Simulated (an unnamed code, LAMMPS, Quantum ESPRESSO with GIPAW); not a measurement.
# From local structure to NMR parameters in Zr12O24

The model is an amorphous zirconia of 36 atoms, Zr12O24, relaxed by DFT.

```
Zr O
1.0
     7.71151   -0.13280    0.07516
    -0.13280    7.70017   -0.10581
     0.07516   -0.10581    7.80977
Zr O
12 24
Cartesian
  7.7007 1.8321 5.0929
  4.0301 5.8389 1.0541
  6.1523 6.5961 3.4414
  1.8968 5.1615 3.7072
  5.3037 1.0178 0.2009
  1.6511 0.6960 2.0867
  7.1420 4.0405 1.4026
  4.2173 2.8865 2.9813
  3.2831 0.4661 5.5814
  2.2794 3.0738 -0.0313
  0.1233 6.2621 6.7282
  5.0679 4.1505 5.9157
  3.2888 1.7012 1.2730
  5.7322 2.5244 1.5698
  0.7168 7.4135 0.4341
  5.4403 7.3405 1.5858
  6.8281 0.6144 6.6294
  0.8483 3.6582 4.4410
  0.0757 0.5872 3.5552
  0.8133 4.4627 7.5121
  6.0137 5.0637 -0.0952
  0.1785 5.5582 2.5892
  2.8661 1.5763 3.8332
  3.5339 4.5593 7.2690
  4.2597 2.1407 6.6584
  6.4695 5.5643 5.2337
  3.6730 4.3423 4.5018
  0.7662 2.5434 1.3699
  5.8498 2.7361 4.6064
  5.3503 4.9013 2.4869
  4.8012 -0.2326 4.5267
  2.6917 6.7311 2.3647
  2.8861 4.1816 2.0016
  1.6411 1.7381 6.3163
  1.6685 6.5791 5.3001
  3.8989 7.2131 7.2646
```

Atoms are numbered through the whole cell, in this order.

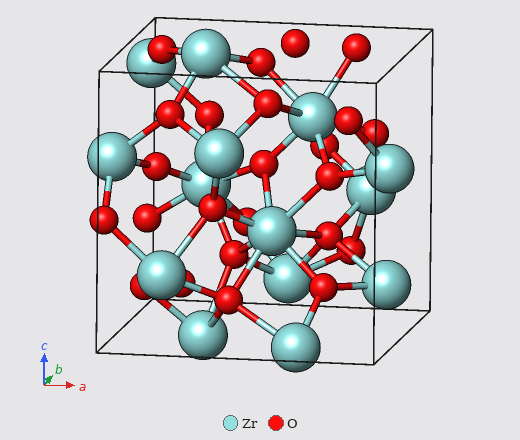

The relaxed model (zirconium light teal, oxygen red). Bonds to atoms that aren't drawn are left out. Some periodic images of atoms are drawn too.

```csv
atom,surroundings,further,mean bond (Å),bridge angle (°)
Zr1,Zr[5],next 9 Zr (an anion bridges three),2.074,171
Zr2,Zr[7],next 10 Zr (an anion bridges three) (a shared edge),2.180,-
Zr3,Zr[6],next 10 Zr (an anion bridges three) (a shared edge),2.117,174
Zr4,Zr[6],next 10 Zr (an anion bridges three) (a shared edge),2.122,171
Zr5,Zr[6],next 10 Zr (an anion bridges three) (a shared edge),2.120,-
Zr6,Zr[6],next 10 Zr (an anion bridges three) (a shared edge),2.131,176
Zr7,Zr[6],next 9 Zr (an anion bridges three) (a shared edge),2.121,-
Zr8,Zr[7],next 10 Zr (an anion bridges three) (a shared edge),2.199,-
Zr9,Zr[6],next 10 Zr (an anion bridges three) (a shared edge),2.141,174
Zr10,Zr[7],next 10 Zr (an anion bridges three) (a shared edge),2.182,-
Zr11,Zr[6],next 10 Zr (an anion bridges three) (a shared edge),2.182,176
Zr12,Zr[6],next 10 Zr (an anion bridges three) (a shared edge),2.129,-
O13,O on 4 (ZrZrZrZr),-,2.223,-
O14,O on 3 (ZrZrZr),-,2.086,-
O15,bridging Zr-O-Zr,-,1.980,176
O16,O on 3 (ZrZrZr),-,2.099,-
O17,O on 3 (ZrZrZr),-,2.217,-
O18,bridging Zr-O-Zr,-,1.979,171
O19,O on 3 (ZrZrZr),-,2.111,-
O20,O on 3 (ZrZrZr),-,2.122,-
O21,O on 4 (ZrZrZrZr),-,2.267,-
O22,O on 3 (ZrZrZr),-,2.113,-
O23,O on 3 (ZrZrZr),-,2.160,-
O24,O on 3 (ZrZrZr),-,2.064,-
O25,O on 4 (ZrZrZrZr),-,2.253,-
O26,O on 3 (ZrZrZr),-,2.117,-
O27,O on 3 (ZrZrZr),-,2.094,-
O28,O on 3 (ZrZrZr),-,2.136,-
O29,O on 3 (ZrZrZr),-,2.168,-
O30,O on 4 (ZrZrZrZr),-,2.224,-
O31,bridging Zr-O-Zr,-,1.978,174
O32,O on 3 (ZrZrZr),-,2.120,-
O33,O on 4 (ZrZrZrZr),-,2.230,-
O34,O on 3 (ZrZrZr),-,2.119,-
O35,O on 3 (ZrZrZr),-,2.150,-
O36,O on 3 (ZrZrZr),-,2.132,-
```

Estimate the calculated NMR parameters of the sites listed (PBE; shieldings by GIPAW, field gradients by a separate PAW run).

σ_iso holds no macroscopic shape term. C_Q is for 91Zr and 17O.

```csv
atom,σ_iso (ppm),span (ppm),C_Q (MHz),η_Q
Zr1,1447,488,-63.8,0.53
Zr2,1664,579,-39.7,0.91
Zr3,1612,201,-28.1,0.47
Zr4,1638,178,-31.5,0.62
Zr5,1531,521,33.0,0.95
Zr6,1622,139,-17.89,0.84
Zr7,1485,772,-45.3,0.28
Zr8,1674,720,38.6,0.63
Zr9,1615,246,-38.6,0.72
Zr10,1644,626,31.9,0.42
Zr11,1566,373,62.7,0.43
Zr12,1505,221,-67.8,0.44
O13,-124.4,174.9,-1.24,0.05
O14,-182.6,88.3,1.22,0.81
O15,-323.5,851.4,1.46,0.79
O16,-182.0,239.9,0.71,0.79
O17,-233.4,533.7,2.59,0.99
O18,-316.6,781.4,1.56,0.88
O19,-190.9,228.6,1.25,0.53
O20,-225.8,140.0,1.16,0.82
O21,-119.9,225.1,0.99,0.16
O22,-214.0,354.7,1.81,0.55
O23,-233.4,352.3,2.23,0.59
O24,-234.0,61.3,0.72,0.48
O25,-132.1,227.0,-1.80,0.65
O26,-214.8,246.3,1.63,0.82
O27,-222.0,363.7,1.47,0.86
O28,-210.1,186.0,-1.18,0.95
O29,-239.4,333.9,-2.99,0.93
O30,-118.8,146.5,-1.00,0.86
O31,-320.3,835.7,1.53,0.97
O32,-228.8,329.2,1.89,0.54
O33,-119.7,189.9,1.26,0.84
O34,-233.4,332.3,2.17,0.20
O35,-192.2,144.2,1.15,0.49
O36,-209.5,114.3,-1.70,0.10
```

The shares of structural units belong to this one small cell, cooled at 20 K/ps, and are not those of a real glass. In tests on four oxide crystals this set-up gave field gradients 4 to 9 % above those of a second PAW code at oxygen, and 6 % below at Al in corundum. Semilocal functionals place the empty d states of Zr too low, which deshields neighbouring O and F too much. The k mesh (2×2×2, shifted) is coarse and was not converged for this cell.

Wall times in the study that this comes from, which may hold more runs than are used here (PBE, ZrO2, 36 atoms, k-mesh 2×2×2), on shared hosts:

| program | run | cutoff | hardware | wall time |
| --- | --- | --- | --- | --- |
| unnamed code | SCF and fields at the nuclei | 420 eV | 4 threads of Intel Xeon Platinum 8259CL at 2.50GHz (Skylake/Cascade Lake) | 24 s |

Each time is that of one step. Some steps read the files of earlier runs, which need not all be listed here.

[Logs are printed without paths, hosts, clocks, repeated set-up lines and the standing remarks that a program may print on its own settings, such as how far it seeks lower states.]

[Hosts, paths, dates, database ids (printed as entryN), source tags and the programs' standing remarks are cut or masked in the printed files.]

[Where a shifted k mesh is named, it is that of the shielding runs; field gradients and relaxations by the unnamed code can have run on the unshifted mesh.]

[This study's Quantum ESPRESSO runs used a patched development version (8.0dev).]
